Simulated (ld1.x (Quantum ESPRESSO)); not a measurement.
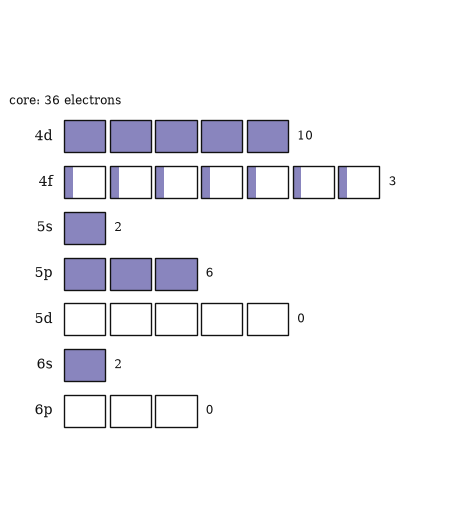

The valence shells of the reference configuration: a box for each of the 2l + 1 orbitals, shaded by the share of the shell that is filled, with the electron count at the right.

Run report: Pr, pseudopotential generation (part 1 of 2)

System: praseodymium (Pr, Z = 59), core [Kr], reference valence 4d10 4f3 5s2 5p6 5d0 6s2 6p0, valence charge 23.
Method: ultrasoft potential, LDA (PZ), non-relativistic, made with ld1.x (Quantum ESPRESSO) 7.5.

### Input
```
 &input
   title='Pr', zed=59., rel=0, dft='PZ', iswitch=3,
   config='[Xe] 4f3 5d0 6s2 6p0',
   nld=4, rlderiv=3.60, eminld=-10.0, emaxld=5.0, deld=0.04
 /
 &inputp
   pseudotype=3, tm=.true., lloc=-2, rcloc=2.96,
   nlcc=.true., rcore=0.65,
   which_augfun='PSQ', rmatch_augfun=1.00,
   file_pseudopw='Pr.UPF', file_wfcaegen='ae.wfc', file_wfcncgen='nc.wfc', file_beta='beta', file_chi='chi', file_wfcusgen='us.wfc'
 /
8
5S  1  0   2.00   0.00  2.40  2.65  0.0
6S  2  0   2.00   0.00  2.40  2.65  0.0
5P  2  1   6.00   0.00  2.90  3.30  0.0
6P  3  1   0.00   0.00  2.90  3.30  0.0
4D  3  2  10.00   0.00  1.15  1.35  0.0
5D  4  2   0.00   0.00  1.15  1.35  0.0
4F  4  3   3.00   0.00  1.20  1.40  0.0
4F  4  3   0.00   3.90  1.20  1.40  0.0
 &test
   configts(1)='4d10 4f3 5s2 5p6 5d0 6s2 6p0'
 /
```

### Input of the test run
```
 &input
   title='Pr', zed=59., rel=0, dft='PZ', iswitch=2,
   config='[Xe] 4f3 5d0 6s2 6p0'
 /
 &test
   file_pseudo='Pr.UPF', nconf=10,
   configts(1)='4d10 4f3 5s2 5p6 5d0 6s2 6p0',
   configts(2)='4d10 4f3 5s2 5p6 5d0 6s1 6p0',
   configts(3)='4d10 4f3 5s2 5p6 5d0 6s0 6p0',
   configts(4)='4d10 4f2 5s2 5p6 5d0 6s0 6p0',
   configts(5)='4d10 4f3 5s1 5p6 5d0 6s2 6p0',
   configts(6)='4d10 4f3 5s2 5p6 5d1 6s0 6p0',
   configts(7)='4d10 4f1 5s2 5p6 5d0 6s0 6p0',
   configts(8)='4d10 4f3 5s2 5p6 5d1 6s1 6p0',
   configts(9)='4d10 4f3 5s2 5p6 5d0 6s2 6p0', lsdts(9)=1,
   configts(10)='4d10 4f3 5s2 5p6 5d0 6s1 6p0', lsdts(10)=1
 /
```

Hardware: 1 CPU thread, shared host.

Run as:
```bash
ld1.x < Pr.in > Pr.out
```

### The program's output
```
     Program LD1 v.7.5
     --------------------------- All-electron run ----------------------------

     Pr

     atomic number is 59.00
     dft =PZ   lsd =0 sic =0 latt =0  beta=0.20 tr2=1.0E-14
     Exchange-correlation= PZ
                           (   1   1   0   0   0   0   0)
     mesh =1255 r(mesh) =  99.23220 a.u. xmin = -7.00 dx = 0.01250
     1 Ry =  13.60569312 eV

     n l     nl                  e(Ry)          e(Ha)          e(eV)
     1 0     1S 1( 2.00)     -2914.6781     -1457.3390    -39656.2154
     2 0     2S 1( 2.00)      -454.8539      -227.4269     -6188.6023
     2 1     2P 1( 6.00)      -430.8379      -215.4189     -5861.8480
     3 0     3S 1( 2.00)       -97.8504       -48.9252     -1331.3230
     3 1     3P 1( 6.00)       -87.3856       -43.6928     -1188.9415
     4 0     4S 1( 2.00)       -19.1545        -9.5773      -260.6104
     4 1     4P 1( 6.00)       -15.2258        -7.6129      -207.1575
     3 2     3D 1(10.00)       -67.8286       -33.9143      -922.8547
     5 0     5S 1( 2.00)        -2.5914        -1.2957       -35.2582
     5 1     5P 1( 6.00)        -1.5555        -0.7778       -21.1642
     4 2     4D 1(10.00)        -8.3080        -4.1540      -113.0355
     4 3     4F 1( 3.00)        -0.3096        -0.1548        -4.2129
     5 2     5D 1( 0.00)        -0.1981        -0.0990        -2.6951
     6 0     6S 1( 2.00)        -0.2493        -0.1247        -3.3924
     6 1     6P 1( 0.00)        -0.1028        -0.0514        -1.3982

     final scf error:  2.3E-15 reached in  35 iterations

     Etot =  -17835.283198 Ry,   -8917.641599 Ha, -242661.389955 eV

     Ekin =   17827.031799 Ry,    8913.515900 Ha,  242549.123956 eV
     Encl =  -42273.916007 Ry,  -21136.958003 Ha, -575165.928294 eV
     Eh   =    7016.381514 Ry,    3508.190757 Ha,   95462.733718 eV
     Exc  =    -404.780505 Ry,    -202.390253 Ha,   -5507.319335 eV

     normalization and overlap integrals

     s(1S/1S) =  1.000000  <r> =   0.0258  <r2> =    0.0009  r(max) =   0.0172
     s(2S/2S) =  1.000000  <r> =   0.1101  <r2> =    0.0142  r(max) =   0.0939
     s(2P/2P) =  1.000000  <r> =   0.0935  <r2> =    0.0106  r(max) =   0.0732
     s(3S/3S) =  1.000000  <r> =   0.2877  <r2> =    0.0944  r(max) =   0.2651
     s(3P/3P) =  1.000000  <r> =   0.2775  <r2> =    0.0890  r(max) =   0.2491
     s(4S/4S) =  1.000000  <r> =   0.6549  <r2> =    0.4837  r(max) =   0.6050
     s(4P/4P) =  1.000000  <r> =   0.6742  <r2> =    0.5167  r(max) =   0.6203
     s(3D/3D) =  1.000000  <r> =   0.2483  <r2> =    0.0725  r(max) =   0.2014
     s(5S/5S) =  1.000000  <r> =   1.5886  <r2> =    2.8401  r(max) =   1.4155
     s(5P/5P) =  1.000000  <r> =   1.8028  <r2> =    3.6951  r(max) =   1.5643
     s(4D/4D) =  1.000000  <r> =   0.7261  <r2> =    0.6117  r(max) =   0.6360
     s(4F/4F) =  1.000000  <r> =   1.0867  <r2> =    1.6164  r(max) =   0.6770
     s(5D/5D) =  1.000000  <r> =   3.1227  <r2> =   11.9298  r(max) =   2.2199
     s(6S/6S) =  1.000000  <r> =   4.6561  <r2> =   24.5433  r(max) =   3.9947
     s(6P/6P) =  1.000000  <r> =   6.0872  <r2> =   42.2544  r(max) =   5.1293

     ------------------------ End of All-electron run ------------------------

     --------------------- Generating US pseudopotential ---------------------

      Generating local potential from pseudized AE potential:
      Matching radius rcloc =   2.9600
      Enforcing V''(0)=0 (lloc=-2)

      Local pseudo, rcloc= 2.997 Estimated cut-off energy=     3.64 Ry

      Computing core charge for nlcc:

       r > 0.65 : true rho core
       r < 0.65 : rho core = a sin(br)/r    a=  35.02  b=   3.55

      Integrated core pseudo-charge :  10.57
      Wfc-us  5S rcutus= 2.644  Estimated cut-off energy=     7.96 Ry
      Wfc-us  6S rcutus= 2.644  Estimated cut-off energy=    16.13 Ry
      Wfc-us  5P rcutus= 3.312  Estimated cut-off energy=     7.99 Ry
      Wfc-us  6P rcutus= 3.312  Estimated cut-off energy=    15.01 Ry
      Wfc-us  4D rcutus= 1.346  Estimated cut-off energy=    68.54 Ry
      Wfc-us  5D rcutus= 1.346  Estimated cut-off energy=    55.67 Ry
      Wfc-us  4F rcutus= 1.415  Estimated cut-off energy=    78.70 Ry
      Wfc-us  4F rcutus= 1.415  Estimated cut-off energy=    67.73 Ry

     Q pseudized with Bessel functions
     Expected ecutrho=     575.1104 due to l1=  3   l2=  3

     ------------------- End of pseudopotential generation -------------------

     --------------------------- All-electron run ----------------------------

     Pr

     atomic number is 59.00
     dft =PZ   lsd =0 sic =0 latt =0  beta=0.20 tr2=1.0E-14
     Exchange-correlation= PZ
                           (   1   1   0   0   0   0   0)
     mesh =1255 r(mesh) =  99.23220 a.u. xmin = -7.00 dx = 0.01250
     1 Ry =  13.60569312 eV

     n l     nl                  e(Ry)          e(Ha)          e(eV)
     1 0     1S 1( 2.00)     -2914.6781     -1457.3390    -39656.2154
     2 0     2S 1( 2.00)      -454.8539      -227.4269     -6188.6023
     2 1     2P 1( 6.00)      -430.8379      -215.4189     -5861.8480
     3 0     3S 1( 2.00)       -97.8504       -48.9252     -1331.3230
     3 1     3P 1( 6.00)       -87.3856       -43.6928     -1188.9415
     4 0     4S 1( 2.00)       -19.1545        -9.5773      -260.6104
     4 1     4P 1( 6.00)       -15.2258        -7.6129      -207.1575
     3 2     3D 1(10.00)       -67.8286       -33.9143      -922.8547
     5 0     5S 1( 2.00)        -2.5914        -1.2957       -35.2582
     5 1     5P 1( 6.00)        -1.5555        -0.7778       -21.1642
     4 2     4D 1(10.00)        -8.3080        -4.1540      -113.0355
     4 3     4F 1( 3.00)        -0.3096        -0.1548        -4.2129
     5 2     5D 1( 0.00)        -0.1981        -0.0990        -2.6951
     6 0     6S 1( 2.00)        -0.2493        -0.1247        -3.3924
     6 1     6P 1( 0.00)        -0.1028        -0.0514        -1.3982

     final scf error:  2.3E-15 reached in  35 iterations

     Etot =  -17835.283198 Ry,   -8917.641599 Ha, -242661.389955 eV

     Ekin =   17827.031799 Ry,    8913.515900 Ha,  242549.123956 eV
     Encl =  -42273.916007 Ry,  -21136.958003 Ha, -575165.928294 eV
     Eh   =    7016.381514 Ry,    3508.190757 Ha,   95462.733718 eV
     Exc  =    -404.780505 Ry,    -202.390253 Ha,   -5507.319335 eV

     normalization and overlap integrals

     s(1S/1S) =  1.000000  <r> =   0.0258  <r2> =    0.0009  r(max) =   0.0172
     s(2S/2S) =  1.000000  <r> =   0.1101  <r2> =    0.0142  r(max) =   0.0939
     s(2P/2P) =  1.000000  <r> =   0.0935  <r2> =    0.0106  r(max) =   0.0732
     s(3S/3S) =  1.000000  <r> =   0.2877  <r2> =    0.0944  r(max) =   0.2651
     s(3P/3P) =  1.000000  <r> =   0.2775  <r2> =    0.0890  r(max) =   0.2491
     s(4S/4S) =  1.000000  <r> =   0.6549  <r2> =    0.4837  r(max) =   0.6050
     s(4P/4P) =  1.000000  <r> =   0.6742  <r2> =    0.5167  r(max) =   0.6203
     s(3D/3D) =  1.000000  <r> =   0.2483  <r2> =    0.0725  r(max) =   0.2014
     s(5S/5S) =  1.000000  <r> =   1.5886  <r2> =    2.8401  r(max) =   1.4155
     s(5P/5P) =  1.000000  <r> =   1.8028  <r2> =    3.6951  r(max) =   1.5643
     s(4D/4D) =  1.000000  <r> =   0.7261  <r2> =    0.6117  r(max) =   0.6360
     s(4F/4F) =  1.000000  <r> =   1.0867  <r2> =    1.6164  r(max) =   0.6770
     s(5D/5D) =  1.000000  <r> =   3.1227  <r2> =   11.9298  r(max) =   2.2199
     s(6S/6S) =  1.000000  <r> =   4.6561  <r2> =   24.5433  r(max) =   3.9947
     s(6P/6P) =  1.000000  <r> =   6.0872  <r2> =   42.2544  r(max) =   5.1293

     ------------------------ End of All-electron run ------------------------

     Computing logarithmic derivative in   3.59208
     Computing logarithmic derivative in   3.59208
     Computing the partial wave expansion
     R is outside the sphere for l=    0 j= 0.00
     R is outside the sphere for l=    0 j= 0.00
     R is outside the sphere for l=    1 j= 0.00
     R is outside the sphere for l=    1 j= 0.00
     R is outside the sphere for l=    2 j= 0.00
     R is outside the sphere for l=    2 j= 0.00
     R is outside the sphere for l=    3 j= 0.00
     R is outside the sphere for l=    3 j= 0.00

     ---------------------- Testing the pseudopotential ----------------------

     Pr

     atomic number is 59.00   valence charge is 23.00
     dft =PZ   lsd =0 sic =0 latt =0  beta=0.20 tr2=1.0E-14
     mesh =1255 r(mesh) =  99.23220 xmin = -7.00 dx = 0.01250

     n l     nl             e AE (Ry)        e PS (Ry)    De AE-PS (Ry)
     3 2     4D   1(10.00)       -8.30796       -8.30796       -0.00000
     4 3     4F   1( 3.00)       -0.30964       -0.30964       -0.00000
     1 0     5S   1( 2.00)       -2.59143       -2.59143       -0.00000
     2 1     5P   1( 6.00)       -1.55554       -1.55554       -0.00000
     4 2     5D   1( 0.00)       -0.19809       -0.19809       -0.00000
     2 0     6S   1( 2.00)       -0.24934       -0.24934       -0.00000
     3 1     6P   1( 0.00)       -0.10277       -0.10277       -0.00000

     eps = 5.8E-16  iter =  4

     Etot =  -17835.283198 Ry,   -8917.641599 Ha, -242661.389955 eV
     Etotps =  -499.661125 Ry,    -249.830563 Ha,   -6798.235938 eV

     Ekin =      89.795032 Ry,      44.897516 Ha,    1221.723652 eV
     Encl =    -759.059395 Ry,    -379.529697 Ha,  -10327.529185 eV
     Ehrt =     382.456081 Ry,     191.228040 Ha,    5203.580065 eV
     Ecxc =     -73.966724 Ry,     -36.983362 Ha,   -1006.368549 eV
     (Ecc =     -25.131915 Ry,     -12.565958 Ha,    -341.937124 eV)
     Epseu=    -138.886120 Ry,     -69.443060 Ha,   -1889.641921 eV

     ---------------------- End of pseudopotential test ----------------------
```

### Output of the test run (extracts)
```
     ---------------------- Testing the pseudopotential ----------------------

     Pr

     atomic number is 59.00   valence charge is 23.00
     dft =PZ   lsd =0 sic =0 latt =0  beta=0.20 tr2=1.0E-14
     mesh =1255 r(mesh) =  99.23220 xmin = -7.00 dx = 0.01250

     n l     nl             e AE (Ry)        e PS (Ry)    De AE-PS (Ry)
     3 2     4D   1(10.00)       -8.30796       -8.30796       -0.00000
     4 3     4F   1( 3.00)       -0.30964       -0.30964       -0.00000
     1 0     5S   1( 2.00)       -2.59143       -2.59143       -0.00000
     2 1     5P   1( 6.00)       -1.55554       -1.55554       -0.00000
     4 2     5D   1( 0.00)       -0.19809       -0.19809       -0.00000
     2 0     6S   1( 2.00)       -0.24934       -0.24934       -0.00000
     3 1     6P   1( 0.00)       -0.10277       -0.10277       -0.00000

     eps = 5.5E-16  iter =  4

     Etot =  -17835.283198 Ry,   -8917.641599 Ha, -242661.389955 eV
     Etotps =  -499.661125 Ry,    -249.830563 Ha,   -6798.235938 eV

     Ekin =      89.795032 Ry,      44.897516 Ha,    1221.723652 eV
     Encl =    -759.059395 Ry,    -379.529697 Ha,  -10327.529186 eV
     Ehrt =     382.456081 Ry,     191.228040 Ha,    5203.580065 eV
     Ecxc =     -73.966724 Ry,     -36.983362 Ha,   -1006.368549 eV
     (Ecc =     -25.131915 Ry,     -12.565958 Ha,    -341.937124 eV)
     Epseu=    -138.886120 Ry,     -69.443060 Ha,   -1889.641921 eV

     ---------------------- End of pseudopotential test ----------------------

     ---------------------- Testing the pseudopotential ----------------------

     Pr

     atomic number is 59.00   valence charge is 23.00
     dft =PZ   lsd =0 sic =0 latt =0  beta=0.20 tr2=1.0E-14
     mesh =1255 r(mesh) =  99.23220 xmin = -7.00 dx = 0.01250

     n l     nl             e AE (Ry)        e PS (Ry)    De AE-PS (Ry)
     3 2     4D   1(10.00)       -8.73387       -8.73396        0.00009
     4 3     4F   1( 3.00)       -0.73463       -0.73462       -0.00001
     1 0     5S   1( 2.00)       -3.01727       -3.01747        0.00021
     2 1     5P   1( 6.00)       -1.97910       -1.97941        0.00030
     4 2     5D   1( 0.00)       -0.58897       -0.58894       -0.00002
     2 0     6S   1( 1.00)       -0.58202       -0.58205        0.00003
     3 1     6P   1( 0.00)       -0.39388       -0.39390        0.00002

     eps = 1.1E-15  iter =  9

     Etot =  -17834.870802 Ry,   -8917.435401 Ha, -242655.779024 eV
     Etotps =  -499.248722 Ry,    -249.624361 Ha,   -6792.624905 eV
     dEtot_ae =       0.412396 Ry
     dEtot_ps =       0.412403 Ry,   Delta E=      -0.000007 Ry

     Ekin =      89.356601 Ry,      44.678300 Ha,    1215.758488 eV
     Encl =    -749.244415 Ry,    -374.622207 Ha,  -10193.989582 eV
     Ehrt =     372.946089 Ry,     186.473044 Ha,    5074.190034 eV
     Ecxc =     -73.689576 Ry,     -36.844788 Ha,   -1002.597761 eV
     (Ecc =     -25.131915 Ry,     -12.565958 Ha,    -341.937124 eV)
     Epseu=    -138.617420 Ry,     -69.308710 Ha,   -1885.986084 eV

     ---------------------- End of pseudopotential test ----------------------

     ---------------------- Testing the pseudopotential ----------------------

     Pr

     atomic number is 59.00   valence charge is 23.00
     dft =PZ   lsd =0 sic =0 latt =0  beta=0.20 tr2=1.0E-14
     mesh =1255 r(mesh) =  99.23220 xmin = -7.00 dx = 0.01250

     n l     nl             e AE (Ry)        e PS (Ry)    De AE-PS (Ry)
     3 2     4D   1(10.00)       -9.23057       -9.23125        0.00068
     4 3     4F   1( 3.00)       -1.22928       -1.22951        0.00022
     1 0     5S   1( 2.00)       -3.51248       -3.51324        0.00076
     2 1     5P   1( 6.00)       -2.46950       -2.47055        0.00105
     4 2     5D   1( 0.00)       -1.02979       -1.02969       -0.00010
     2 0     6S   1( 0.00)       -0.91674       -0.91689        0.00015
     3 1     6P   1( 0.00)       -0.67772       -0.67794        0.00022

     eps = 3.0E-15  iter = 10

     Etot =  -17834.114884 Ry,   -8917.057442 Ha, -242645.494227 eV
     Etotps =  -498.492734 Ry,    -249.246367 Ha,   -6782.339169 eV
     dEtot_ae =       1.168314 Ry
     dEtot_ps =       1.168391 Ry,   Delta E=      -0.000076 Ry

     Ekin =      88.424377 Ry,      44.212188 Ha,    1203.074937 eV
     Encl =    -737.792285 Ry,    -368.896142 Ha,  -10038.175415 eV
     Ehrt =     362.290623 Ry,     181.145311 Ha,    4929.215035 eV
     Ecxc =     -73.406721 Ry,     -36.703361 Ha,    -998.749324 eV
     (Ecc =     -25.131915 Ry,     -12.565958 Ha,    -341.937124 eV)
     Epseu=    -138.008728 Ry,     -69.004364 Ha,   -1877.704403 eV

     ---------------------- End of pseudopotential test ----------------------

     ---------------------- Testing the pseudopotential ----------------------

     Pr

     atomic number is 59.00   valence charge is 23.00
     dft =PZ   lsd =0 sic =0 latt =0  beta=0.20 tr2=1.0E-14
     mesh =1255 r(mesh) =  99.23220 xmin = -7.00 dx = 0.01250

     n l     nl             e AE (Ry)        e PS (Ry)    De AE-PS (Ry)
     3 2     4D   1(10.00)      -10.58348       -5.93500       -4.64848  !
     4 3     4F   1( 2.00)       -2.47315       -0.81003       -1.66312  !
     1 0     5S   1( 2.00)       -4.52662       -5.94864        1.42202  !
     2 1     5P   1( 6.00)       -3.42599       -3.42599        0.00000
     4 2     5D   1( 0.00)       -1.81485       -1.81485        0.00000
     2 0     6S   1( 0.00)       -1.48092       -1.48092        0.00000
     3 1     6P   1( 0.00)       -1.17815       -1.17815        0.00000

     eps = 1.6E-16  iter = 14

     Etot =  -17832.281368 Ry,   -8916.140684 Ha, -242620.547974 eV
     Etotps =  -118.555192 Ry,     -59.277596 Ha,   -1613.025555 eV
     dEtot_ae =       3.001830 Ry
     dEtot_ps =     381.105934 Ry,   Delta E=    -378.104104 Ry

     Ekin =     -93.423277 Ry,     -46.711638 Ha,   -1271.088432 eV
     Encl =       0.000000 Ry,       0.000000 Ha,       0.000000 eV
     Ehrt =       0.000000 Ry,       0.000000 Ha,       0.000000 eV
     Ecxc =     -25.131915 Ry,     -12.565958 Ha,    -341.937124 eV
     (Ecc =     -25.131915 Ry,     -12.565958 Ha,    -341.937124 eV)

     ---------------------- End of pseudopotential test ----------------------

     ---------------------- Testing the pseudopotential ----------------------

     Pr

     atomic number is 59.00   valence charge is 23.00
     dft =PZ   lsd =0 sic =0 latt =0  beta=0.20 tr2=1.0E-14
     mesh =1255 r(mesh) =  99.23220 xmin = -7.00 dx = 0.01250

     n l     nl             e AE (Ry)        e PS (Ry)    De AE-PS (Ry)
     3 2     4D   1(10.00)       -9.16705       -3.97790       -5.18916  !
     4 3     4F   1( 3.00)       -1.13971       -0.03384       -1.10587  !
     1 0     5S   1( 1.00)       -3.37071       -3.44701        0.07630  !
     2 1     5P   1( 6.00)       -2.30118       -2.30118        0.00000
     4 2     5D   1( 0.00)       -0.80076       -0.80076        0.00000
     2 0     6S   1( 2.00)       -0.68620       -0.05567       -0.63053  !
     3 1     6P   1( 0.00)       -0.46764       -0.46764        0.00000

     eps = 7.2E-17  iter = 29

     Etot =  -17832.311098 Ry,   -8916.155549 Ha, -242620.952477 eV
     Etotps =   -82.377838 Ry,     -41.188919 Ha,   -1120.807587 eV
     dEtot_ae =       2.972100 Ry
     dEtot_ps =     417.283287 Ry,   Delta E=    -414.311187 Ry

     Ekin =     -57.245923 Ry,     -28.622962 Ha,    -778.870463 eV
     Encl =       0.000000 Ry,       0.000000 Ha,       0.000000 eV
     Ehrt =       0.000000 Ry,       0.000000 Ha,       0.000000 eV
     Ecxc =     -25.131915 Ry,     -12.565958 Ha,    -341.937124 eV
     (Ecc =     -25.131915 Ry,     -12.565958 Ha,    -341.937124 eV)

     ---------------------- End of pseudopotential test ----------------------
```

(Continued in part 2.) Outcome of the run: generated.

The calculation behind this took 4.3 s of wall time on one thread (processor not recorded).
